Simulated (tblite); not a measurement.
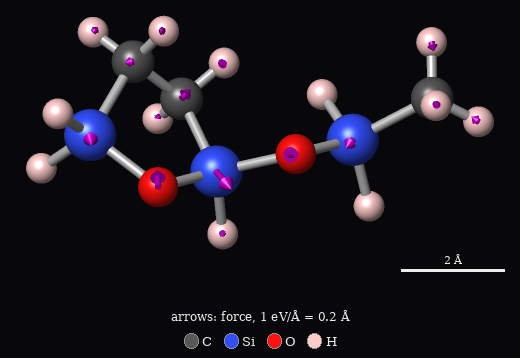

Starting geometry of C3H12O2Si3 with the computed forces as purple arrows. A ball-and-stick model, seen face on.

These are results of tblite 0.8.0, GFN2-xTB geometry optimisation, gas phase, not measurements. 

**What follows when this structure is relaxed?**

It isn't relaxed: the largest force vector, on a Si atom, is 3.47 eV/Å. The final displacements have little in common with the starting forces (cosine between the two patterns 0.13). Over 213 geometry steps the energy falls by 30.3 kcal/mol. The atom that moves furthest after the best rigid fit is an H atom (2.74 Å). Largest moves by element: H 2.74 Å, O 1.99 Å, C 1.52 Å, Si 1.35 Å. Some distances before and after: Si–Si 2.789 → 3.138 Å, O–Si 1.725 → 1.613 Å, O–Si 1.721 → 1.635 Å, C–Si 1.843 → 1.905 Å. Bond angles that change, for instance: Si–O–Si 108.8° → 150.6°, Si–O–Si 103.2° → 119.4°, C–Si–H 111.8° → 119.6°. Among other motions, torsion angles change about O–Si by about 170°, O–Si by about 155°, C–Si by about 35°. The run took 3.8 s on 1 thread of Arm Neoverse N1, on a shared host.
